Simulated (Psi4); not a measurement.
# UM06-L/def2-SVPD run of C2H6N (SMILES [CH2]CN)

Aim: the vertical ionisation energy of C2H6N at UM06-L/def2-SVPD, from 2 runs. 

Program for the calculation: Psi4 1.11.

3 further runs of the same task are left out: 3 set aside as unsound or not needed.

## Step 1: The system as given

C2H6N has 9 atoms, charge 0, and is taken as a doublet. As SMILES, `[CH2]CN`. The coordinates come from a GFN2-xTB relaxation. This is one conformer, not always the lowest.

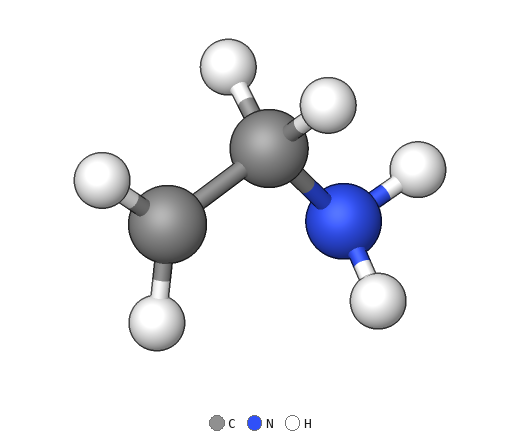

Viewed from a chosen angle; carbon grey, nitrogen blue, hydrogen white.

## Step 2: The energy at UM06-L/def2-SVPD

Input file c2h6n.in:

```
memory 1600 MB

molecule system {
  0 2
  C     -0.885650     0.477580    -0.756320
  C      0.400520    -0.026820    -0.253930
  N      0.263130    -0.719740     1.012570
  H     -0.931840     0.958580    -1.712460
  H     -1.781620     0.344610    -0.185660
  H      1.127210     0.817220    -0.207220
  H      0.837500    -0.740650    -0.972530
  H      1.169750    -0.982500     1.381540
  H     -0.198990    -0.128280     1.694020
  symmetry c1
}

set globals {
  reference uks
  puream true
  e_convergence 1e-09
  d_convergence 1e-08
  scf_type pk
  dft_radial_points 99
  dft_spherical_points 590
  maxiter 200
}

e_tot, wfn = energy("m06-l/def2-SVPD", return_wfn=True)
```

Launch:

```console
$ psi4 -i c2h6n.in -o c2h6n.out -n 1
```

c2h6n.out:

```text
[...]
  Running in c1 symmetry.
[...]
  Nuclear repulsion =   76.742630235954934
[...]
  Multiplicity = 2
[...]
  Nalpha       = 13
  Nbeta        = 12
[...]
    Number of basis functions: 108
[...]
   @UKS iter   1:  -134.05675918979469   -1.94652e-01   7.31802e-03 DIIS/ADIIS
[...]
   @UKS iter  13:  -134.38774633659543   -3.06954e-12   5.66571e-09 DIIS
[...]
   @S^2 Observed:                7.565556843E-01
[...]
    Orbital Energies [Eh]
    ---------------------
    Alpha Occupied:
       1A    -14.166231     2A    -10.088924     3A    -10.061170
       4A     -0.844727     5A     -0.692248     6A     -0.559938
       7A     -0.459697     8A     -0.430922     9A     -0.387936
      10A     -0.356240    11A     -0.343010    12A     -0.214906
      13A     -0.172989
    Alpha Virtual:
      14A      0.035270    15A      0.057776    16A      0.072474
      17A      0.104425    18A      0.116275    19A      0.124370
      20A      0.139219    21A      0.175998    22A      0.188343
      23A      0.194509    24A      0.203349    25A      0.214171
[...]
  @UKS Final Energy:  -134.38774633659543
   => Energetics <=
    Nuclear Repulsion Energy =             76.7426302359549339
    One-Electron Energy =                -331.9170575819606483
    Two-Electron Energy =                 140.7513483189525232
    DFT Exchange-Correlation Energy =     -19.9646673095422429
    Empirical Dispersion Energy =           0.0000000000000000
    VV10 Nonlocal Energy =                  0.0000000000000000
    Total Energy =                       -134.3877463365954270
[...]
 Multipole Moments:
 ------------------------------------------------------------------------------------
     Multipole            Electronic (a.u.)      Nuclear  (a.u.)        Total (a.u.)
 ------------------------------------------------------------------------------------
 L = 1.  Multiply by 2.5417464519 to convert [e a0] to [Debye]
 Dipole X            :         -0.0980652            0.4515346            0.3534694
 Dipole Y            :         -0.4732827            0.8155955            0.3423128
 Dipole Z            :          0.3974314           -0.2672196            0.1302118
 Magnitude           :                                                    0.5089930
[...]
```

Wall time 60 s (1 thread of Intel Xeon 6975P-C (Granite Rapids), shared host); peak memory 0.61 GiB.

## Step 3: The singlet cation: energy and gradient at M06-L/def2-SVPD

Input file job.inp:

```
memory 1600 MB

molecule geom {
  1 1
  C     -0.885650     0.477580    -0.756320
  C      0.400520    -0.026820    -0.253930
  N      0.263130    -0.719740     1.012570
  H     -0.931840     0.958580    -1.712460
  H     -1.781620     0.344610    -0.185660
  H      1.127210     0.817220    -0.207220
  H      0.837500    -0.740650    -0.972530
  H      1.169750    -0.982500     1.381540
  H     -0.198990    -0.128280     1.694020
  symmetry c1
}

set reference rks
set puream true
set e_convergence 1e-09
set d_convergence 1e-08
set scf_type pk
set dft_radial_points 99
set dft_spherical_points 590

E, wfn = gradient('m06-l/def2-SVPD', return_wfn=True)
oeprop(wfn, 'DIPOLE', 'WIBERG_LOWDIN_INDICES', 'MULLIKEN_CHARGES')
print_variables()
```

Launch:

```console
$ psi4 -n 1 job.inp job.out
```

job.out, shortened:

```text
[...]
  Running in c1 symmetry.
[...]
  Nuclear repulsion =   76.742630235954934
[...]
  Multiplicity = 1
[...]
  Nalpha       = 12
  Nbeta        = 12
[...]
    Number of basis functions: 108
[...]
   @RKS iter   1:  -133.88508282645191   -2.29760e-02   6.00952e-03 ADIIS/DIIS
[...]
   @RKS iter  15:  -134.08827599921645   -7.95808e-13   1.80825e-09 DIIS
[...]
  @RKS Final Energy:  -134.08827599921645
   => Energetics <=
    Nuclear Repulsion Energy =             76.7426302359549339
    One-Electron Energy =                -325.2965632535572240
    Two-Electron Energy =                 134.0789625243431260
    DFT Exchange-Correlation Energy =     -19.6133055059572925
    Empirical Dispersion Energy =           0.0000000000000000
    VV10 Nonlocal Energy =                  0.0000000000000000
    Total Energy =                       -134.0882759992164495
[...]
  -Total Gradient:
     Atom            X                  Y                   Z
    ------   -----------------  -----------------  -----------------
       1       -0.053685214742     0.015155954644     0.000604307863
       2        0.055224448111     0.015465639150    -0.033252857274
       3       -0.015850547247    -0.020352412279     0.015446025394
       4        0.001792265935    -0.010021245035     0.013822252106
       5        0.015916754384    -0.000469256450    -0.009052225784
       6       -0.001569647614    -0.004202610842     0.007678312315
       7       -0.003747551756    -0.004254728405     0.014013740148
       8       -0.000903425081     0.004331521237    -0.002705061778
       9        0.002809381886     0.004339329022    -0.006541428005
[...]
 Multipole Moments:
 ------------------------------------------------------------------------------------
[...]
  Mulliken Charges: (a.u.)
   Center  Symbol    Alpha    Beta     Spin     Total
       1     C     2.89237  2.89237  0.00000  0.21526
       2     C     2.93095  2.93095  0.00000  0.13810
       3     N     3.58799  3.58799  0.00000 -0.17599
       4     H     0.44413  0.44413  0.00000  0.11174
       5     H     0.48196  0.48196  0.00000  0.03609
       6     H     0.36720  0.36720  0.00000  0.26560
       7     H     0.39245  0.39245  0.00000  0.21511
       8     H     0.45319  0.45319  0.00000  0.09361
       9     H     0.44977  0.44977  0.00000  0.10047
   Total alpha = 12.00000, Total beta = 12.00000, Total charge =  1.00000
[...]
```

It took 53 s on 1 thread of Intel Xeon 6975P-C (Granite Rapids), shared host; peak memory 0.61 GiB.

## Step 4: Outcome

At UM06-L/def2-SVPD:

```
                                          quantity          value
                       doublet C2H6N: total energy  -134.38775 Eh
                      doublet C2H6N: dipole moment         1.29 D
 doublet C2H6N: HOMO energy (highest over α and β)       -4.71 eV
  doublet C2H6N: LUMO energy (lowest over α and β)       -1.84 eV
                               doublet C2H6N: ⟨S²⟩          0.757
                      singlet cation: total energy  -134.08828 Eh
                       singlet cation: HOMO energy      -12.24 eV
                       singlet cation: LUMO energy      -11.23 eV
                     singlet cation: HOMO–LUMO gap        1.01 eV
          singlet cation: largest force on an atom     3.409 eV/Å
vertical ionisation energy (to the singlet cation)       8.149 eV
```

In words: The vertical ionisation energy comes to 8.15 eV (786 kJ/mol). Only the singlet of the ionised species was computed; a triplet could lie lower.
